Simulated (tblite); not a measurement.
# Geometry relaxation of C5H10Si2 (part 1 of 2)

C5H10Si2, SMILES C=C1C=CC[Si@H]1[SiH3], computed with GFN2-xTB geometry optimisation, gas phase (tblite 0.8.0).

It belongs to a series of runs on one base structure; here: C-C bond made double.

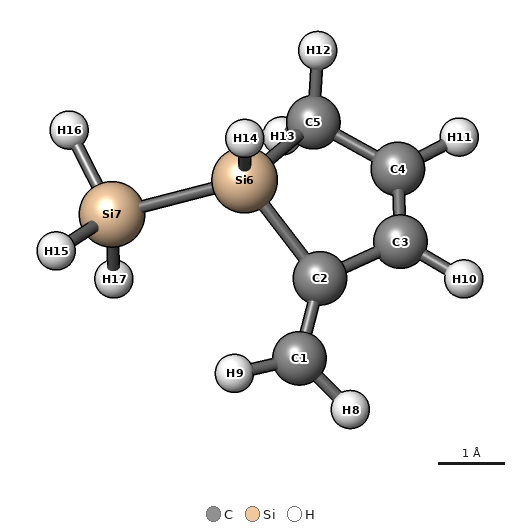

Figure 1. The structure as given in the input (ball-and-stick view, seen at a tilt; atoms are numbered from 1 in the order of the input). Bond lengths as drawn: C–C 1.26 to 1.48 Å, C–H 1.08 to 1.13 Å, C–Si 1.86 to 1.88 Å, H–Si 1.44 to 1.49 Å and Si–Si 2.22 Å.

### Results in brief

| quantity | value |
| --- | --- |
| outcome | converged |
| total energy | −522.1076 eV |
| hardware | 1 CPU thread, shared host |
| wall time | 0.53 s |
| peak memory | 0.18 GiB |

### The input
```
{"job": {"kind": "relax", "xc": "GFN2-xTB", "basis": "xTB"}, "charge": 0, "multiplicity": 1}
C     -0.410900     2.281800    -0.153800
C     -0.713900     1.001200    -0.087100
C     -1.805000     0.242000    -0.638900
C     -1.704800    -1.017000    -0.708700
C     -0.492900    -1.687500    -0.200200
Si     0.259300    -0.325500     0.823300
Si     2.447300    -0.123300     0.476900
H     -1.076100     2.949400    -0.714900
H      0.464700     2.672500     0.339800
H     -2.720800     0.791700    -1.000600
H     -2.534700    -1.662600    -1.130500
H     -0.703800    -2.596600     0.399300
H      0.238500    -1.897600    -1.007100
H     -0.136300    -0.354900     2.210500
H      3.030500     0.860000     1.419400
H      3.064600    -1.434900     0.831500
H      2.787200     0.313200    -0.868800
```

The first line tells a small driver script what to run in tblite; the rest is the geometry in Å.

Run as:
```bash
OMP_NUM_THREADS=1 python <driver script> task.json out
```

### Output
```
step      E/eV     max force
  0    -521.49806    5.738
  1    -521.63374    4.306
  2    -521.84366    1.003
  3    -521.88624    0.584
  4    -521.92132    0.862
  5    -521.96925    0.453
  6    -521.98168    0.338
  7    -521.99666    0.288
  8    -522.00793    0.325
  9    -522.01952    0.333
 10    -522.02951    0.293
 11    -522.03845    0.217
 12    -522.04373    0.200
 13    -522.04708    0.146
 14    -522.05024    0.157
 15    -522.05303    0.173
 16    -522.05577    0.151
 17    -522.05828    0.152
 18    -522.06058    0.133
 19    -522.06258    0.096
 20    -522.06425    0.089
 21    -522.06573    0.094
 22    -522.06721    0.131
 23    -522.06892    0.139
 24    -522.07101    0.109
 25    -522.07320    0.113
 26    -522.07495    0.089
 27    -522.07611    0.066
 28    -522.07690    0.079
 29    -522.07773    0.088
 30    -522.07879    0.085
 31    -522.07996    0.080
 32    -522.08093    0.076
 33    -522.08167    0.078
 34    -522.08240    0.083
 35    -522.08341    0.090
 36    -522.08475    0.102
 37    -522.08609    0.083
 38    -522.08705    0.065
 39    -522.08770    0.062
 40    -522.08830    0.058
 41    -522.08892    0.057
 42    -522.08938    0.054
 43    -522.08967    0.043
 44    -522.08991    0.037
 45    -522.09015    0.043
 46    -522.09038    0.041
 47    -522.09062    0.041
 48    -522.09090    0.044
 49    -522.09131    0.055
 50    -522.09180    0.056
 51    -522.09224    0.041
 52    -522.09257    0.043
 53    -522.09292    0.054
 54    -522.09339    0.055
 55    -522.09398    0.061
 56    -522.09454    0.054
 57    -522.09501    0.053
 58    -522.09550    0.063
 59    -522.09615    0.086
 60    -522.09693    0.086
 61    -522.09769    0.077
 62    -522.09837    0.077
 63    -522.09916    0.073
 64    -522.10050    0.077
 65    -522.10165    0.073
 66    -522.10283    0.099
 67    -522.10362    0.089
 68    -522.10428    0.064
 69    -522.10490    0.048
 70    -522.10532    0.047
 71    -522.10563    0.055
 72    -522.10585    0.035
 73    -522.10611    0.028
 74    -522.10625    0.029
 75    -522.10652    0.038
 76    -522.10675    0.032
 77    -522.10699    0.029
 78    -522.10717    0.025
 79    -522.10730    0.028
 80    -522.10740    0.024
 81    -522.10747    0.017
 82    -522.10751    0.012
 83    -522.10754    0.011
 84    -522.10756    0.013
 85    -522.10759    0.012
 86    -522.10762    0.013
 87    -522.10764    0.010
```

### Trajectory as extended XYZ (Å, eV, eV/Å), 28 of the 88 frames kept, from step=0 to step=87
```
17
Properties=species:S:1:pos:R:3:forces:R:3 step=0 energy=-521.49806
C    -0.4109    2.2818   -0.1538   -0.7670   0.6710  -0.5260
C    -0.7139    1.0012   -0.0871    0.4980  -0.7570   0.8390
C    -1.8050    0.2420   -0.6389   -2.0970   5.2840  -0.7770
C    -1.7048   -1.0170   -0.7087   -1.2650  -5.2650  -0.9700
C    -0.4929   -1.6875   -0.2002    0.4640  -0.8940   0.2050
Si    0.2593   -0.3255    0.8233    0.2100   0.7260   0.4990
Si    2.4473   -0.1233    0.4769    1.4100  -0.0880   0.5280
H    -1.0761    2.9494   -0.7149    0.5240   0.0290   0.2740
H     0.4647    2.6725    0.3398   -0.1570   0.1260  -0.1530
H    -2.7208    0.7917   -1.0006    0.9560  -0.5000   0.2560
H    -2.5347   -1.6626   -1.1305    0.9540   0.7010   0.4470
H    -0.7038   -2.5966    0.3993    0.0520   0.2910  -0.7690
H     0.2385   -1.8976   -1.0071   -0.6370  -0.3920   0.2340
H    -0.1363   -0.3549    2.2105   -0.3080  -0.0920   0.5530
H     3.0305    0.8600    1.4194   -0.0390  -0.2010  -0.2440
H     3.0646   -1.4349    0.8315    0.0310   0.4240  -0.2670
H     2.7872    0.3132   -0.8688    0.1720  -0.0630  -0.1300
17
Properties=species:S:1:pos:R:3:forces:R:3 step=3 energy=-521.88624
C    -0.4262    2.2871   -0.1598   -0.1920  -0.0590  -0.0100
C    -0.7126    0.9935   -0.0693   -0.2630  -0.1430   0.1300
C    -1.8329    0.2722   -0.6575   -0.0940   0.5710  -0.0820
C    -1.7303   -1.0472   -0.7204   -0.0310  -0.5530  -0.0210
C    -0.4879   -1.6991   -0.1951   -0.1420   0.2330   0.0830
Si    0.2716   -0.3092    0.8402    0.2430   0.0840   0.2480
Si    2.4899   -0.1251    0.4906    0.3790   0.0320   0.0450
H    -1.0643    2.9578   -0.7114    0.1100   0.2090  -0.0280
H     0.4548    2.6782    0.3311   -0.1990   0.1080  -0.1540
H    -2.7127    0.7934   -1.0031    0.0370   0.1160  -0.1240
H    -2.5242   -1.6590   -1.1271    0.0490  -0.0530  -0.0220
H    -0.7019   -2.5987    0.3772   -0.0340  -0.1520  -0.3050
H     0.2193   -1.9157   -1.0027   -0.3100  -0.3280  -0.0050
H    -0.1486   -0.3587    2.2323   -0.2080  -0.0740   0.3240
H     3.0337    0.8570    1.4145    0.2110   0.1000   0.0560
H     3.0705   -1.4240    0.8221    0.2710   0.0040  -0.1320
H     2.7948    0.3096   -0.8716    0.1730  -0.0930  -0.0010
17
Properties=species:S:1:pos:R:3:forces:R:3 step=6 energy=-521.98168
C    -0.4530    2.2800   -0.1603   -0.0700   0.0400   0.0040
C    -0.7395    0.9852   -0.0462    0.0560   0.1110   0.0470
C    -1.8451    0.2777   -0.6720   -0.0530   0.0930   0.1580
C    -1.7432   -1.0492   -0.7199    0.0090  -0.0590   0.0320
C    -0.4990   -1.6823   -0.1820    0.0120  -0.1140   0.0360
Si    0.2990   -0.2964    0.8752   -0.2130  -0.1110  -0.0240
Si    2.5439   -0.1200    0.5000   -0.2360   0.0470   0.0230
H    -1.0497    2.9856   -0.7162   -0.0950  -0.0450  -0.0940
H     0.4258    2.6928    0.3098   -0.0370   0.0050   0.0450
H    -2.7130    0.8151   -1.0251    0.0660   0.0280  -0.1220
H    -2.5227   -1.6730   -1.1340    0.0400  -0.0310  -0.0470
H    -0.7073   -2.6181    0.3349   -0.1490   0.0260   0.0670
H     0.1736   -1.9598   -1.0018   -0.1020   0.0780  -0.0410
H    -0.1775   -0.3698    2.2763    0.0070  -0.0440  -0.1030
H     3.0663    0.8715    1.4221    0.2720   0.1180   0.0770
H     3.1125   -1.4236    0.8023    0.3200  -0.0920  -0.0580
H     2.8218    0.2962   -0.8730    0.1740  -0.0500   0.0000
17
Properties=species:S:1:pos:R:3:forces:R:3 step=10 energy=-522.02951
C    -0.4778    2.2918   -0.1584   -0.0020  -0.1340   0.0200
C    -0.7536    0.9942   -0.0250   -0.0310   0.0590  -0.0020
C    -1.8591    0.2829   -0.6504    0.0290   0.0070  -0.0970
C    -1.7535   -1.0452   -0.7104   -0.0590   0.0020   0.0120
C    -0.5160   -1.6926   -0.1724   -0.1090   0.0200  -0.0190
Si    0.2789   -0.3090    0.8851    0.1750   0.0520  -0.0790
Si    2.5435   -0.1140    0.5218    0.2130  -0.0610   0.0560
H    -1.0666    2.9862   -0.7398   -0.0830  -0.1070  -0.0020
H     0.4009    2.7053    0.3093   -0.0160   0.0710   0.0370
H    -2.6955    0.8310   -1.0627    0.0310  -0.0380   0.0120
H    -2.5103   -1.6823   -1.1482   -0.0220   0.0880  -0.0390
H    -0.7462   -2.6282    0.3339   -0.0660   0.0110   0.0990
H     0.1304   -1.9663   -1.0123    0.0130   0.0350   0.0200
H    -0.1943   -0.3881    2.2812   -0.0160  -0.0550  -0.0120
H     3.1383    0.8898    1.4286   -0.0350  -0.1980  -0.1750
H     3.1994   -1.4190    0.7736   -0.0220   0.2890  -0.0400
H     2.8745    0.2756   -0.8637   -0.0010  -0.0420   0.2100
17
Properties=species:S:1:pos:R:3:forces:R:3 step=13 energy=-522.04708
C    -0.4852    2.2916   -0.1565   -0.0100  -0.0300   0.0040
C    -0.7597    0.9960   -0.0169    0.0690  -0.0650  -0.0040
C    -1.8598    0.2852   -0.6505    0.0340   0.0610  -0.0760
C    -1.7628   -1.0418   -0.7058    0.0030  -0.0490  -0.0360
C    -0.5317   -1.6961   -0.1691    0.0400   0.0510   0.0660
Si    0.2856   -0.3104    0.8788    0.0480  -0.0030   0.0160
Si    2.5571   -0.1172    0.5347   -0.0710   0.0150  -0.0730
H    -1.0836    2.9705   -0.7485   -0.0320  -0.0740   0.0420
H     0.3884    2.7170    0.3140   -0.0710   0.0460  -0.0090
H    -2.6864    0.8331   -1.0765   -0.0400   0.0180   0.0030
H    -2.5101   -1.6756   -1.1591   -0.1030   0.0580  -0.0470
H    -0.7694   -2.6278    0.3470    0.0080   0.0790   0.0010
H     0.1153   -1.9626   -1.0132   -0.0480  -0.0460   0.0790
H    -0.1997   -0.4015    2.2760    0.0410  -0.0360  -0.0680
H     3.1649    0.8773    1.4143    0.0370   0.0200   0.0480
H     3.2344   -1.3901    0.7602    0.0930  -0.0870   0.0720
H     2.8957    0.2644   -0.8388    0.0030   0.0410  -0.0180
17
Properties=species:S:1:pos:R:3:forces:R:3 step=16 energy=-522.05577
C    -0.4906    2.2857   -0.1542   -0.0110   0.0190   0.0120
C    -0.7546    0.9888   -0.0152    0.0110   0.0200  -0.0800
C    -1.8547    0.2891   -0.6625   -0.0030  -0.0970   0.0220
C    -1.7686   -1.0408   -0.7090   -0.0060   0.1140  -0.0390
C    -0.5382   -1.6900   -0.1600   -0.0690  -0.0270  -0.0630
Si    0.2966   -0.3113    0.8772   -0.0760  -0.0320  -0.0200
Si    2.5618   -0.1195    0.5346    0.1030  -0.0470   0.0480
H    -1.0993    2.9508   -0.7472   -0.0680  -0.0080  -0.0040
H     0.3709    2.7315    0.3158   -0.0140   0.0250   0.0240
H    -2.6859    0.8372   -1.0832    0.0470   0.0250   0.0070
H    -2.5243   -1.6621   -1.1714    0.0130   0.0360   0.0220
H    -0.7812   -2.6170    0.3565   -0.0080   0.0040   0.0750
H     0.1012   -1.9689   -1.0022    0.0300  -0.0630   0.0020
H    -0.1966   -0.4148    2.2652    0.0390  -0.0180   0.0310
H     3.1832    0.8711    1.4120   -0.0070   0.0220   0.0470
H     3.2655   -1.3832    0.7634    0.0130  -0.0390   0.0520
H     2.9076    0.2654   -0.8297    0.0070   0.0650  -0.1360
17
Properties=species:S:1:pos:R:3:forces:R:3 step=19 energy=-522.06258
C    -0.4973    2.2844   -0.1516   -0.0340   0.0550  -0.0170
C    -0.7466    0.9844   -0.0242    0.0040   0.0350   0.0140
C    -1.8505    0.2910   -0.6703    0.0040   0.0940   0.0190
C    -1.7730   -1.0353   -0.7181    0.0120  -0.0750  -0.0020
C    -0.5505   -1.6895   -0.1601    0.0170  -0.0640  -0.0280
Si    0.2992   -0.3165    0.8712    0.0760  -0.0090  -0.0510
Si    2.5773   -0.1261    0.5358    0.0640   0.0190  -0.0530
H    -1.1226    2.9327   -0.7453   -0.0450   0.0550  -0.0030
H     0.3538    2.7471    0.3208   -0.0130   0.0010   0.0110
H    -2.6793    0.8444   -1.0872    0.0350   0.0450  -0.0150
H    -2.5365   -1.6454   -1.1792    0.0040  -0.0340   0.0080
H    -0.7928   -2.6056    0.3752   -0.0610  -0.0200   0.0360
H     0.0938   -1.9840   -0.9919    0.0140  -0.0780  -0.0390
H    -0.1872   -0.4285    2.2598    0.0260   0.0020   0.0490
H     3.1961    0.8688    1.4176   -0.0480  -0.0230  -0.0010
H     3.2926   -1.3851    0.7754   -0.0300   0.0140   0.0110
H     2.9165    0.2752   -0.8378   -0.0250  -0.0170   0.0630
17
Properties=species:S:1:pos:R:3:forces:R:3 step=23 energy=-522.06892
C    -0.5117    2.2938   -0.1516   -0.0060  -0.0250   0.0240
C    -0.7387    0.9881   -0.0275   -0.0040  -0.0110   0.0100
C    -1.8440    0.2968   -0.6743    0.0350  -0.0910  -0.0160
C    -1.7738   -1.0333   -0.7256    0.0300   0.0580   0.0140
C    -0.5563   -1.7001   -0.1634    0.0100   0.0350   0.0280
Si    0.3144   -0.3232    0.8585   -0.0410   0.0110  -0.0020
Si    2.5993   -0.1295    0.5307   -0.1050  -0.0220   0.0610
H    -1.1526    2.9323   -0.7429    0.0140   0.0250   0.0490
H     0.3330    2.7634    0.3258   -0.0250   0.0370  -0.0210
H    -2.6643    0.8621   -1.0951    0.0410  -0.0210   0.0070
H    -2.5447   -1.6391   -1.1839    0.0520   0.0050   0.0200
H    -0.8177   -2.5993    0.3960   -0.0190   0.0280  -0.0400
H     0.0856   -2.0203   -0.9905   -0.0620  -0.0640   0.0260
H    -0.1691   -0.4393    2.2594    0.0780   0.0240  -0.1120
H     3.1985    0.8641    1.4242   -0.0200   0.0070   0.0040
H     3.3125   -1.3853    0.7872   -0.0150   0.0080  -0.0210
H     2.9227    0.2808   -0.8368    0.0370  -0.0030  -0.0320
17
Properties=species:S:1:pos:R:3:forces:R:3 step=26 energy=-522.07495
C    -0.5266    2.3011   -0.1479    0.0160  -0.0080   0.0480
C    -0.7293    0.9906   -0.0292   -0.0210   0.0020  -0.0580
C    -1.8298    0.2976   -0.6809   -0.0070   0.0130  -0.0060
C    -1.7671   -1.0312   -0.7307    0.0050   0.0090  -0.0160
C    -0.5572   -1.7074   -0.1624   -0.0760   0.0040  -0.0230
Si    0.3267   -0.3280    0.8399   -0.0640   0.0250  -0.0560
Si    2.6009   -0.1345    0.5298    0.0550  -0.0010   0.0140
H    -1.1815    2.9363   -0.7297    0.0250  -0.0340   0.0600
H     0.3093    2.7856    0.3283    0.0100   0.0370   0.0020
H    -2.6420    0.8754   -1.1007    0.0060  -0.0690  -0.0110
H    -2.5444   -1.6328   -1.1849    0.0710   0.0080   0.0060
H    -0.8475   -2.5870    0.4129    0.0240   0.0030   0.0080
H     0.0690   -2.0684   -0.9851   -0.0480  -0.0140   0.0450
H    -0.1342   -0.4444    2.2381    0.0080   0.0170   0.0350
H     3.1914    0.8579    1.4301   -0.0230   0.0180   0.0050
H     3.3238   -1.3831    0.7967   -0.0260   0.0090  -0.0390
H     2.9316    0.2844   -0.8343    0.0450  -0.0190  -0.0140
17
Properties=species:S:1:pos:R:3:forces:R:3 step=29 energy=-522.07773
C    -0.5326    2.3039   -0.1405    0.0140   0.0250   0.0120
C    -0.7264    0.9917   -0.0349    0.0280   0.0110   0.0060
C    -1.8246    0.2993   -0.6859   -0.0120   0.0210  -0.0230
C    -1.7649   -1.0284   -0.7350   -0.0130  -0.0150  -0.0050
C    -0.5656   -1.7100   -0.1618    0.0290  -0.0160   0.0340
Si    0.3277   -0.3282    0.8273    0.0560  -0.0150   0.0250
Si    2.6074   -0.1360    0.5304   -0.0100   0.0290  -0.0420
H    -1.1938    2.9337   -0.7174   -0.0250   0.0140   0.0210
H     0.2982    2.8010    0.3303    0.0350  -0.0070   0.0350
H    -2.6333    0.8750   -1.1075   -0.0710  -0.0090  -0.0520
H    -2.5387   -1.6296   -1.1876   -0.0300  -0.0320  -0.0520
H    -0.8604   -2.5810    0.4225   -0.0140  -0.0080   0.0470
H     0.0537   -2.0928   -0.9775    0.0020   0.0020  -0.0110
H    -0.1181   -0.4460    2.2320   -0.0010   0.0240   0.0100
H     3.1891    0.8581    1.4339   -0.0180   0.0180   0.0070
H     3.3311   -1.3817    0.7956   -0.0110  -0.0230  -0.0240
H     2.9442    0.2830   -0.8339    0.0420  -0.0210   0.0130
17
Properties=species:S:1:pos:R:3:forces:R:3 step=32 energy=-522.08093
C    -0.5359    2.3112   -0.1282   -0.0110  -0.0220  -0.0270
C    -0.7195    0.9952   -0.0429   -0.0200  -0.0150   0.0270
C    -1.8203    0.3030   -0.6962    0.0060  -0.0650  -0.0160
C    -1.7633   -1.0268   -0.7410   -0.0070   0.0130   0.0170
C    -0.5720   -1.7158   -0.1567    0.0220   0.0100   0.0200
Si    0.3360   -0.3297    0.8146    0.0020  -0.0080   0.0460
Si    2.6148   -0.1333    0.5247   -0.0190  -0.0180   0.0170
H    -1.2108    2.9350   -0.6954   -0.0170   0.0520   0.0160
H     0.2931    2.8175    0.3390   -0.0040  -0.0650   0.0280
H    -2.6346    0.8696   -1.1242    0.0130   0.0070  -0.0180
H    -2.5334   -1.6314   -1.1987   -0.0200   0.0200  -0.0310
H    -0.8765   -2.5750    0.4422   -0.0220   0.0340   0.0310
H     0.0361   -2.1224   -0.9692    0.0270   0.0140  -0.0010
H    -0.0977   -0.4406    2.2273    0.0040   0.0290  -0.0410
H     3.1783    0.8618    1.4395   -0.0040   0.0010  -0.0110
H     3.3316   -1.3838    0.7888   -0.0030  -0.0060  -0.0050
H     2.9672    0.2777   -0.8335    0.0530   0.0200  -0.0510
17
Properties=species:S:1:pos:R:3:forces:R:3 step=35 energy=-522.08341
C    -0.5374    2.3122   -0.1243   -0.0350  -0.0250   0.0070
C    -0.7193    0.9948   -0.0449   -0.0520  -0.0120  -0.0200
C    -1.8182    0.3002   -0.7038   -0.0070   0.0410   0.0220
C    -1.7627   -1.0289   -0.7423    0.0090  -0.0420  -0.0190
C    -0.5722   -1.7178   -0.1513   -0.0440   0.0070  -0.0230
Si    0.3398   -0.3301    0.8119   -0.0320   0.0430  -0.0720
Si    2.6150   -0.1324    0.5195    0.0490   0.0030  -0.0560
H    -1.2192    2.9438   -0.6780    0.0380   0.0020   0.0290
H     0.2931    2.8131    0.3490   -0.0420  -0.0700  -0.0020
H    -2.6352    0.8637   -1.1360    0.0760  -0.0080   0.0080
H    -2.5315   -1.6307   -1.2097    0.0280   0.0240   0.0130
H    -0.8857   -2.5669    0.4582    0.0100   0.0240  -0.0020
H     0.0324   -2.1329   -0.9637    0.0050   0.0060   0.0530
H    -0.0873   -0.4300    2.2213   -0.0240   0.0150   0.0500
H     3.1680    0.8646    1.4402    0.0030  -0.0190  -0.0240
H     3.3256   -1.3871    0.7828    0.0030   0.0050   0.0080
H     2.9877    0.2764   -0.8389    0.0130   0.0050   0.0280
17
Properties=species:S:1:pos:R:3:forces:R:3 step=39 energy=-522.08770
C    -0.5558    2.3115   -0.1104   -0.0140   0.0120   0.0500
C    -0.7255    0.9925   -0.0527    0.0160   0.0110  -0.0040
C    -1.8133    0.2971   -0.7186   -0.0260  -0.0040  -0.0040
C    -1.7613   -1.0317   -0.7529    0.0040   0.0210  -0.0300
C    -0.5851   -1.7213   -0.1409    0.0140   0.0120   0.0180
Si    0.3480   -0.3251    0.7915    0.0090  -0.0040   0.0200
Si    2.6305   -0.1327    0.5009   -0.0360  -0.0120  -0.0020
H    -1.2424    2.9580   -0.6370   -0.0050  -0.0110  -0.0270
H     0.2735    2.8014    0.3711    0.0260  -0.0070   0.0330
H    -2.6175    0.8599   -1.1669   -0.0280   0.0470  -0.0300
H    -2.5266   -1.6233   -1.2345   -0.0010  -0.0540   0.0020
H    -0.9145   -2.5425    0.4965    0.0100  -0.0110  -0.0090
H     0.0149   -2.1705   -0.9370    0.0090  -0.0210   0.0340
H    -0.0633   -0.4117    2.2128    0.0050   0.0190  -0.0300
H     3.1572    0.8640    1.4377    0.0210  -0.0240  -0.0290
H     3.3325   -1.3901    0.7745    0.0020   0.0070   0.0160
H     3.0415    0.2763   -0.8441   -0.0070   0.0190  -0.0070
17
Properties=species:S:1:pos:R:3:forces:R:3 step=42 energy=-522.08938
C    -0.5658    2.3134   -0.0962    0.0210  -0.0020  -0.0080
C    -0.7263    0.9927   -0.0581   -0.0250  -0.0060   0.0180
C    -1.8144    0.2981   -0.7260    0.0130  -0.0200  -0.0490
C    -1.7594   -1.0314   -0.7630   -0.0130   0.0130   0.0220
C    -0.5897   -1.7211   -0.1351   -0.0010   0.0020  -0.0070
Si    0.3521   -0.3224    0.7820   -0.0220  -0.0090   0.0220
Si    2.6326   -0.1348    0.4907    0.0000  -0.0190   0.0220
H    -1.2522    2.9608   -0.6221   -0.0010   0.0050   0.0020
H     0.2679    2.7959    0.3856   -0.0010   0.0180   0.0330
H    -2.6121    0.8651   -1.1833   -0.0090   0.0060  -0.0030
H    -2.5231   -1.6280   -1.2432    0.0240  -0.0170   0.0030
H    -0.9250   -2.5329    0.5115   -0.0200   0.0100   0.0080
H     0.0092   -2.1911   -0.9186    0.0250  -0.0090  -0.0120
H    -0.0512   -0.4006    2.2052    0.0040   0.0180  -0.0110
H     3.1549    0.8587    1.4316    0.0260  -0.0020  -0.0090
H     3.3345   -1.3900    0.7747   -0.0050   0.0010   0.0030
H     3.0611    0.2797   -0.8456   -0.0150   0.0130  -0.0340
```

Hardware: one thread of Arm Neoverse V2. The machine was shared with other jobs.
